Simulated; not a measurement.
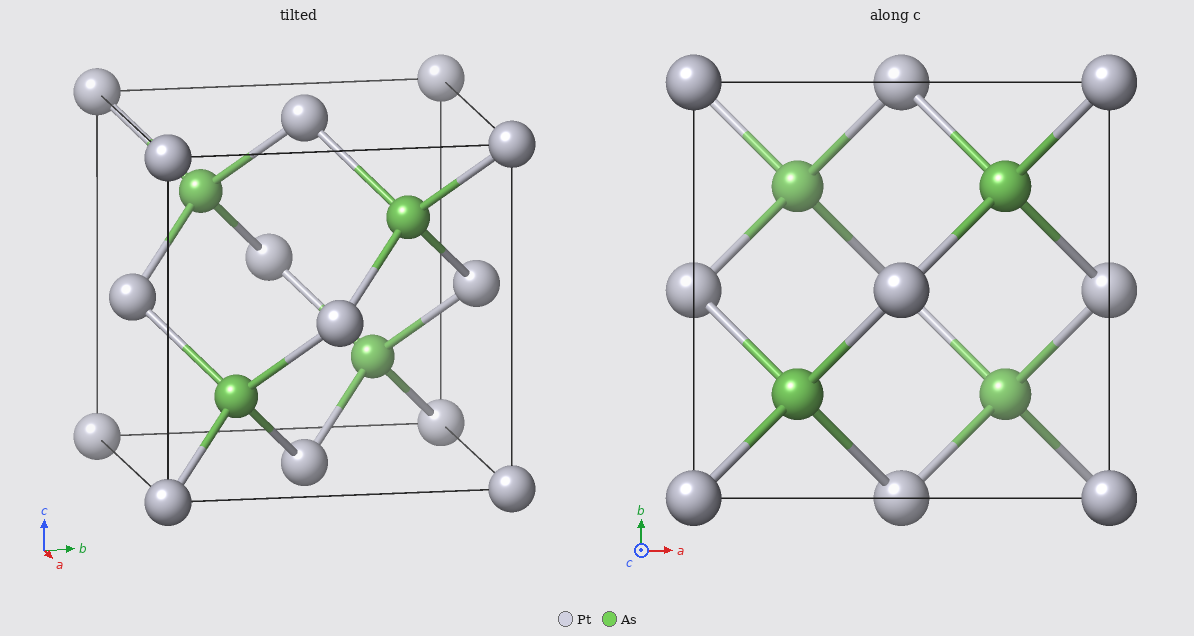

Structure drawing (ball-and-stick), viewed slightly off an axis and along the c axis. Lines trace the edges of the conventional unit cell.

AsPt, zinc blende (sphalerite type), space group F-43m (No. 216), a = 5.626 Å, b = 5.626 Å, c = 5.626 Å, α = 90.00°, β = 90.00°, γ = 90.00°. The structure was taken from a structure type filled with these elements by a generator (whether the compound takes this form wasn't checked). The cell was then set to another volume. A calculation with the program used it as input.

This one geometry was computed with an electronic-structure code (DFT, plane waves, PAW) at five levels of theory: PBE, r2SCAN, PBE with spin-orbit coupling, PBEsol and LDA.

**Which level gives the highest pressure at this volume, and what does that say about its equilibrium volume?**

Highest: PBE (0.0 GPa) and PBE with spin-orbit coupling (-0.3 GPa), which points to the largest equilibrium volume. Lowest, with the smallest volume: LDA (-7.1 GPa). Levels within 0.5 GPa of each other can't be told apart.

**How does the band gap change with the level of theory?**

All levels give a metal.

**Collect the results in a table.**

| level | cutoff (eV) | k-mesh of the run's cell | gap (eV) | pressure (GPa) |
| --- | --- | --- | --- | --- |
| PBE | 420 | 12×12×12 | metal | 0.0 |
| r2SCAN | 500 | 12×12×12 | metal | -3.5 |
| PBE with spin-orbit coupling | 420 | 12×12×12 | metal | -0.3 |
| PBEsol | 420 | 12×12×12 | metal | -4.6 |
| LDA | 420 | 12×12×12 | metal | -7.1 |

Gaps are taken on the k-mesh, the band path or extra points of each run.

Wall times with 2 atoms in the input: PBE single point, 2.9 s; LDA single point, 3.7 s; PBEsol single point, 3.8 s; r2SCAN single point, 8.2 s; PBE single point with spin-orbit coupling, 24 s. They ran on 2 threads of Arm Neoverse V2. Launch command: `dft run input.yaml --threads 2 --pin off --max-ram 2662MiB --backend cpu --events-out ev --progress --plain --runs-dir out`. This isn't a like-for-like benchmark. The hosts were shared, and the program was a development build.
